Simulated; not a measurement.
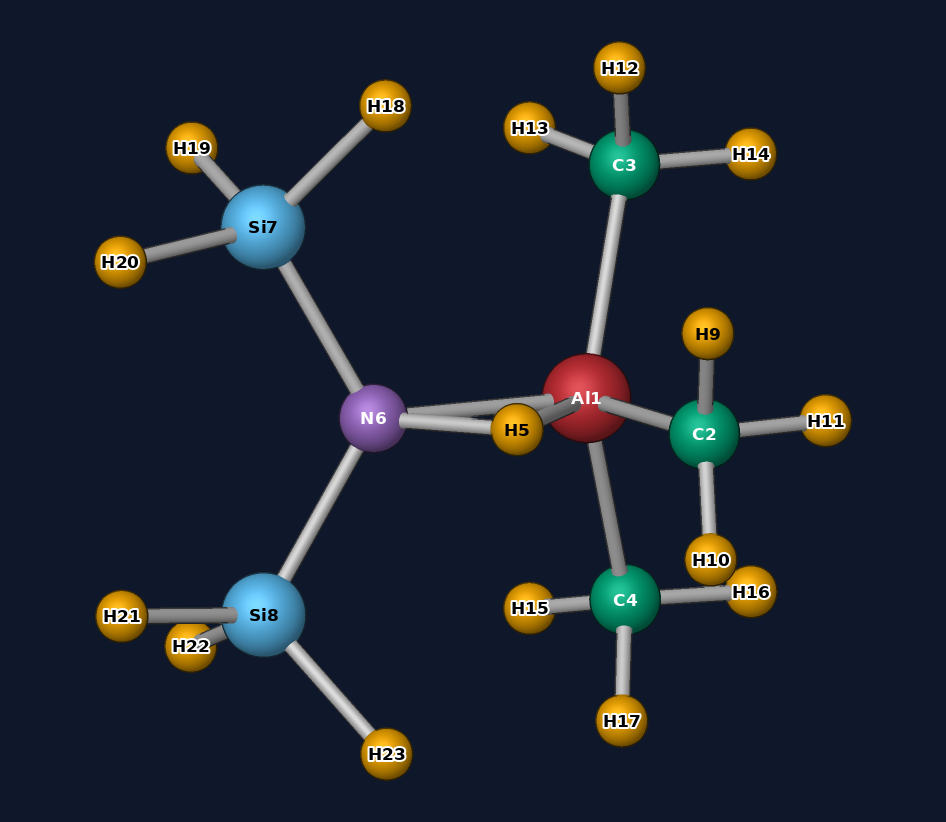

The questions are on Mulliken charges. Geometry: start. Level of theory: RKS PBE0-D4/def2-SVP.

Give the Mulliken charges atom by atom.

```csv
atom,value (e)
Al1,0.70
C2,−0.45
C3,−0.43
C4,−0.43
H5,0.25
N6,−0.80
Si7,0.46
Si8,0.46
H9,0.07
H10,0.07
H11,0.09
H12,0.07
H13,0.06
H14,0.07
H15,0.06
H16,0.07
H17,0.07
H18,−0.07
H19,−0.06
H20,−0.07
H21,−0.07
H22,−0.06
H23,−0.07
```

Mulliken values depend strongly on the basis set and can even reverse the polarity of a bond.

Timing: the PBE0-D4/def2-SVP run behind this (23 atoms in its input) needed 1.8 min (wall time) on one NVIDIA H100 GPU, with 4 threads of AMD EPYC 7R13. The host and GPU were shared, and the program was a development build.
